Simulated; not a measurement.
# C6H9N (cyclopentanecarbonitrile): levels of theory compared

Wanted: a comparison of 6 runs (B3LYP/6-31G*, BHLYP/6-31G*, CAM-B3LYP/6-31G*, revPBE/6-31G*, MP2/6-31G*, CCSD/6-31G*) of C6H9N (cyclopentanecarbonitrile). 

The results are computed with an electronic-structure code.

37 further runs of the same task are left out: 37 set aside as unsound or not needed. Runs told in other sessions of the task aren't counted.

### Step 1. The structure to begin with

C6H9N has 16 atoms, charge 0, and is taken as a singlet. SMILES: `N#CC1CCCC1`. The C5–H11 distance was set to 1.418 Å, away from the relaxed value.

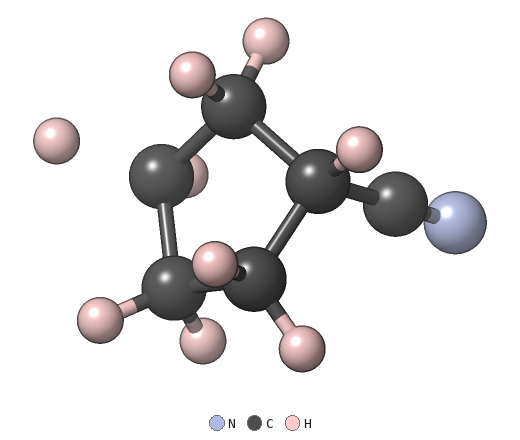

The structure, seen from a chosen angle (nitrogen light blue, carbon dark grey, hydrogen pink).

### Step 2. A single-point energy at B3LYP/6-31G(d) (spherical functions) (run 1)

File molecule.yaml:

```yaml
crystal:
  periodic: [false, false, false]
  atoms:
    - {symbol: N, position_ang: [1.207458, -3.012960, 0.597425]}
    - {symbol: C, position_ang: [0.905178, -1.935390, 0.863015]}
    - {symbol: C, position_ang: [0.510668, -0.566450, 1.172745]}
    - {symbol: C, position_ang: [1.113498, 0.422310, 0.164685]}
    - {symbol: C, position_ang: [0.217118, 0.296200, -1.071695]}
    - {symbol: C, position_ang: [-1.150542, -0.204840, -0.555735]}
    - {symbol: C, position_ang: [-0.996832, -0.365490, 0.961045]}
    - {symbol: H, position_ang: [0.819248, -0.355530, 2.199755]}
    - {symbol: H, position_ang: [2.166768, 0.230250, -0.041935]}
    - {symbol: H, position_ang: [1.035988, 1.422670, 0.599115]}
    - {symbol: H, position_ang: [0.116200, 1.530270, -1.763200]}
    - {symbol: H, position_ang: [0.643158, -0.425130, -1.771445]}
    - {symbol: H, position_ang: [-1.397652, -1.164780, -1.012635]}
    - {symbol: H, position_ang: [-1.963552, 0.480390, -0.800005]}
    - {symbol: H, position_ang: [-1.595942, -1.177670, 1.373745]}
    - {symbol: H, position_ang: [-1.281442, 0.554440, 1.478755]}
basis:
  gaussian: {orbitals: 6-31G_st_-spherical.json}
hamiltonian: {xc: {name: B3LYP}}
accuracy: high
output: {orbitals: {seedname: orbitals}}
```

The basis set 6-31G* is read from a file made from the Basis Set Exchange's data (not shown).

The run is started by

```sh
$ dft run molecule.yaml --threads 1 --pin off --max-ram 3480MiB --events-out events.jsonl --progress --plain --runs-dir runs
```

The log of the run:

```text
Warning: RAYON_NUM_THREADS=1 ignored (pool sized by the plan → 1); use --threads N
Functional definition: B3LYP
  name "B3LYP"
  parameter a0 = 0.2
  parameter ax = 0.72
  parameter ac = 0.81
  exchange = (1 - a0 - ax)*slater_x + ax*b88_x + a0*exact_x
  correlation = (1 - ac)*vwn_rpa_c + ac*lyp_c
2975 factors; integrals over basis functions are off by at most 3.5e-9 eV
mean field evaluation 1: about -7847.7146 eV, gradient 6.2e1 eV
mean field evaluation 2: about -7838.6672 eV, gradient 8.8e1 eV
mean field evaluation 4: about -7856.9430 eV, gradient 7.2e0 eV
mean field evaluation 8: about -7857.4067 eV, gradient 1.8e-1 eV
mean field evaluation 16: about -7857.4068 eV, gradient 6.8e-5 eV
mean field -7857.40680994 eV, -288.7543743235 hartree, gradient 5.1e-8 eV, S^2 0.000000; 0 other end points of the search recorded, 0 dependent functions left out
reference -7857.40684845 eV, -288.7543757388 hartree; 26, 26 occupied and 90, 90 virtual orbitals, 2975 factors
Total energy: -7857.40684845 eV, -288.7543757388 hartree
```

It took 11 s on 1 thread of Intel Xeon 6975P-C (Granite Rapids), shared host; peak memory 0.54 GiB.

### Step 3. The energy at BHLYP/6-31G(d) (spherical functions) (run 2)

File in.yaml:

```yaml
crystal:
  periodic: [false, false, false]
  atoms:
    - symbol: "N"
      position_ang: [1.207458, -3.012960, 0.597425]
    - symbol: C
      position_ang: [0.905178, -1.935390, 0.863015]
    - symbol: C
      position_ang: [0.510668, -0.566450, 1.172745]
    - symbol: C
      position_ang: [1.113498, 0.422310, 0.164685]
    - symbol: C
      position_ang: [0.217118, 0.296200, -1.071695]
    - symbol: C
      position_ang: [-1.150542, -0.204840, -0.555735]
    - symbol: C
      position_ang: [-0.996832, -0.365490, 0.961045]
    - symbol: H
      position_ang: [0.819248, -0.355530, 2.199755]
    - symbol: H
      position_ang: [2.166768, 0.230250, -0.041935]
    - symbol: H
      position_ang: [1.035988, 1.422670, 0.599115]
    - symbol: H
      position_ang: [0.116200, 1.530270, -1.763200]
    - symbol: H
      position_ang: [0.643158, -0.425130, -1.771445]
    - symbol: H
      position_ang: [-1.397652, -1.164780, -1.012635]
    - symbol: H
      position_ang: [-1.963552, 0.480390, -0.800005]
    - symbol: H
      position_ang: [-1.595942, -1.177670, 1.373745]
    - symbol: H
      position_ang: [-1.281442, 0.554440, 1.478755]
basis:
  gaussian:
    orbitals: 6-31G_st_-spherical.json
hamiltonian:
  xc: {name: BHLYP}
accuracy: high
output: {orbitals: {seedname: orbitals}}
```

The basis set 6-31G* is read from a file made from the Basis Set Exchange's data (not shown).

The run is started by

```sh
$ dft run in.yaml --threads 1 --pin off --max-ram 3480MiB --events-out events.jsonl --progress --plain --runs-dir runs
```

The log of the run:

```text
Warning: RAYON_NUM_THREADS=1 ignored (pool sized by the plan → 1); use --threads N
Functional definition: BHLYP
  name "BHLYP"
  parameter a = 0.5
  exchange = (1 - a)*b88_x + a*exact_x
  correlation = lyp_c
2975 factors; integrals over basis functions are off by at most 3.5e-9 eV
mean field evaluation 1: about -7846.9140 eV, gradient 4.8e1 eV
mean field evaluation 2: about -7846.3122 eV, gradient 5.3e1 eV
mean field evaluation 4: about -7852.4396 eV, gradient 4.1e0 eV
mean field evaluation 8: about -7852.4613 eV, gradient 5.2e-2 eV
mean field evaluation 16: about -7852.4613 eV, gradient 6.2e-6 eV
mean field -7852.46133026 eV, -288.5726312976 hartree, gradient 4.3e-8 eV, S^2 0.000000; 0 other end points of the search recorded, 0 dependent functions left out
reference -7852.46135623 eV, -288.5726322519 hartree; 26, 26 occupied and 90, 90 virtual orbitals, 2975 factors
Total energy: -7852.46135623 eV, -288.5726322519 hartree
```

Wall time 9 s (1 thread of Intel Xeon 6975P-C (Granite Rapids), shared host); peak memory 0.54 GiB.

Runs 3 to 5 aren't shown in full; the table further down has their settings and results.

### Step 4. The energy at CCSD/6-31G(d) (spherical functions) (run 6)

File input.yaml:

```yaml
crystal:
  periodic: [false, false, false]
  atoms:
    - {symbol: "N", position_ang: [1.207458, -3.012960, 0.597425]}
    - {symbol: C, position_ang: [0.905178, -1.935390, 0.863015]}
    - {symbol: C, position_ang: [0.510668, -0.566450, 1.172745]}
    - {symbol: C, position_ang: [1.113498, 0.422310, 0.164685]}
    - {symbol: C, position_ang: [0.217118, 0.296200, -1.071695]}
    - {symbol: C, position_ang: [-1.150542, -0.204840, -0.555735]}
    - {symbol: C, position_ang: [-0.996832, -0.365490, 0.961045]}
    - {symbol: H, position_ang: [0.819248, -0.355530, 2.199755]}
    - {symbol: H, position_ang: [2.166768, 0.230250, -0.041935]}
    - {symbol: H, position_ang: [1.035988, 1.422670, 0.599115]}
    - {symbol: H, position_ang: [0.116200, 1.530270, -1.763200]}
    - {symbol: H, position_ang: [0.643158, -0.425130, -1.771445]}
    - {symbol: H, position_ang: [-1.397652, -1.164780, -1.012635]}
    - {symbol: H, position_ang: [-1.963552, 0.480390, -0.800005]}
    - {symbol: H, position_ang: [-1.595942, -1.177670, 1.373745]}
    - {symbol: H, position_ang: [-1.281442, 0.554440, 1.478755]}
basis:
  gaussian:
    orbitals: 6-31G_st_-spherical.json
correlation:
  method: ccsd
  frozen_orbitals: {C: 1, H: 0, "N": 1}
accuracy: high
scf:
  omitted_lower_state_checks: [cluster_reference, increment]
```

The basis set 6-31G* is read from a file made from the Basis Set Exchange's data (not shown).

The run is started by

```sh
$ dft run input.yaml --threads 1 --pin off --max-ram 3480MiB --events-out events.jsonl --progress --plain --runs-dir runs
```

The log of the run:

```text
Warning: RAYON_NUM_THREADS=1 ignored (pool sized by the plan → 1); use --threads N
[... 11 lines left out ...]
7 core orbitals not correlated: weight in the atoms' cores, before any rotation towards them, 1.000 or more for the frozen orbitals, at most 0.000 for the correlated occupied ones
[... 22 lines left out ...]
Total energy: -7832.43895692 eV, -287.8368226489 hartree
Checks for a lower state left out: cluster_reference, increment
```

It took 34 s on 1 thread of Intel Xeon 6975P-C (Granite Rapids), shared host; peak memory 1.3 GiB.

### Step 5. Overview of the runs

| run | level | frozen core orbitals | energy (Eh) | HOMO energy (eV) | LUMO energy (eV) | HOMO–LUMO gap (eV) | wall time |
| --- | --- | --- | --- | --- | --- | --- | --- |
| 1 | B3LYP/6-31G* (spherical functions) | – | -288.754376 | -8.35 | 0.56 | 8.91 | 11 s |
| 2 | BHLYP/6-31G* (spherical functions) | – | -288.572632 | -9.83 | 1.86 | 11.69 | 9 s |
| 3 | CAM-B3LYP/6-31G* (spherical functions) | – | -288.586870 | -9.96 | 1.98 | 11.94 | 11 s |
| 4 | revPBE/6-31G* (spherical functions) | – | -288.670236 | -7.21 | -0.10 | 7.11 | 10 s |
| 5 | MP2/6-31G* (spherical functions) | 7 | -287.778590 | – | – | – | 6.3 s |
| 6 | CCSD/6-31G* (spherical functions) | 7 | -287.836823 | – | – | – | 34 s |

### Step 6. What came out

| quantity | value |
| --- | --- |
| run 6: total energy | -287.83682 Eh |
| run 6: correlation energy (7 core orbitals frozen) | -982.4 mEh |
| run 6: T1 diagnostic | 0.011 |

**Reading.** Over runs 1, 2, 3, 4 the HOMO–LUMO gap runs from 7.11 eV (revPBE/6-31G*) to 11.94 eV (CAM-B3LYP/6-31G*). Totals of different functionals can't be ranked against each other. All runs together took 82 s, the longest 34 s.
